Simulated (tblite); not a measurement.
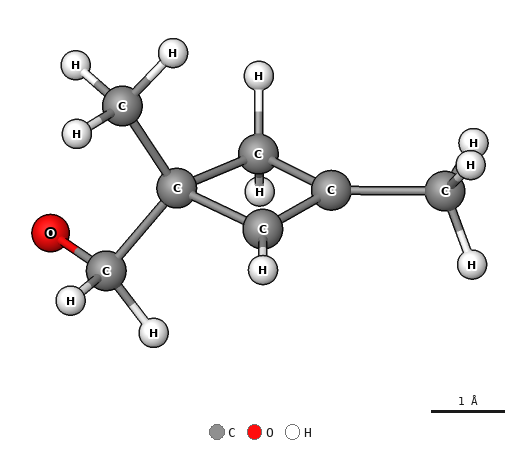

C7H11O (multiplicity 2), before the relaxation. The picture is a ball-and-stick view, seen at a tilt.

Method: tblite 0.8.0, GFN2-xTB geometry optimisation, gas phase.

```xyz
19

C     2.7813    0.6325   -0.0049
C     1.2659    0.2713    0.0026
C     0.4662   -0.2958    0.9328
C    -0.7989   -0.2034    0.0302
C    -1.8001    0.8391    0.5570
C    -1.4622   -1.6119   -0.2367
O    -2.3098   -1.4848   -1.2481
C     0.1940    0.3127   -1.0513
H     3.0188    1.1991   -0.9064
H     3.3820   -0.2711    0.0168
H     3.0227    1.2450    0.8652
H     0.5856   -0.6476    1.9484
H    -1.3027    1.7792    0.8294
H    -2.5412    1.0842   -0.2164
H    -2.3292    0.4870    1.4412
H    -0.6267   -2.3212   -0.3521
H    -1.8547   -1.9380    0.7431
H    -0.0490    1.2949   -1.4578
H     0.3482   -0.3619   -1.9005
```

What does the optimiser find from here?

Answer. The largest move after the best rigid fit is that of H11, 0.89 Å. Largest moves by element: H 0.89 Å, O 0.19 Å, C 0.15 Å. Some distances before and after: C1–C2 1.558 → 1.477 Å, C3–C4 1.557 → 1.491 Å, C4–C6 1.580 → 1.618 Å, C4–C5 1.538 → 1.510 Å. Among the angles between lasting bonds that change: H16–C6–H17 99.9° → 109.7°, C3–C4–C5 111.7° → 119.0°, C6–C4–C8 116.5° → 110.7°. Among other motions, torsion angles change about C1–C2 by about 50°. The energy falls by 35.9 kJ/mol in 111 geometry steps.

History of the run:

```
step  E − E(0), kJ/mol
   0              0.00
   1            -14.17
   2            -21.49
   3            -24.75
   4            -26.86
   5            -28.02
   6            -28.91
   7            -29.57
   8            -30.19
   9            -30.65
  10            -30.95
  15            -31.57
  21            -32.14
  26            -32.36
  31            -32.66
  37            -32.92
  42            -33.18
  47            -33.49
  53            -33.54
  58            -33.61
  63            -33.80
  68            -34.04
  74            -35.05
  79            -35.22
  84            -35.38
  90            -35.57
  95            -35.65
 100            -35.75
 106            -35.89
 111            -35.90
```

Final geometry:

```xyz
19

C     2.7363    0.5340   -0.0334
C     1.2945    0.2218    0.0408
C     0.4489   -0.1706    1.0056
C    -0.7495   -0.1081    0.1204
C    -1.8735    0.8364    0.4750
C    -1.3547   -1.5803   -0.1706
O    -2.1281   -1.5316   -1.2126
C     0.2220    0.3202   -1.0153
H     2.8826    1.5691   -0.3416
H     3.2126   -0.0985   -0.7828
H     3.2168    0.3756    0.9290
H     0.5581   -0.4394    2.0399
H    -1.4931    1.8540    0.5487
H    -2.6394    0.7963   -0.2958
H    -2.3190    0.5624    1.4295
H    -0.4796   -2.2561   -0.2698
H    -1.8901   -1.7986    0.7779
H     0.0503    1.3162   -1.4196
H     0.2950   -0.3934   -1.8330
```

The end point in the same view:

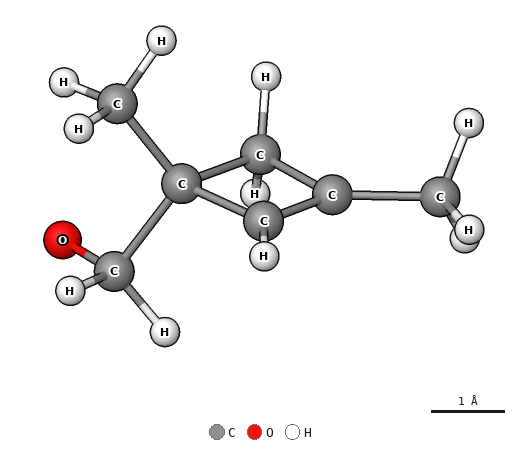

Run time: the GFN2-xTB geometry optimisation behind this (19 atoms in its input) needed 0.8 s of wall time on one thread of AMD EPYC 7B13, with a peak memory of 0.18 GiB. The host was shared with other jobs, which can slow a run.
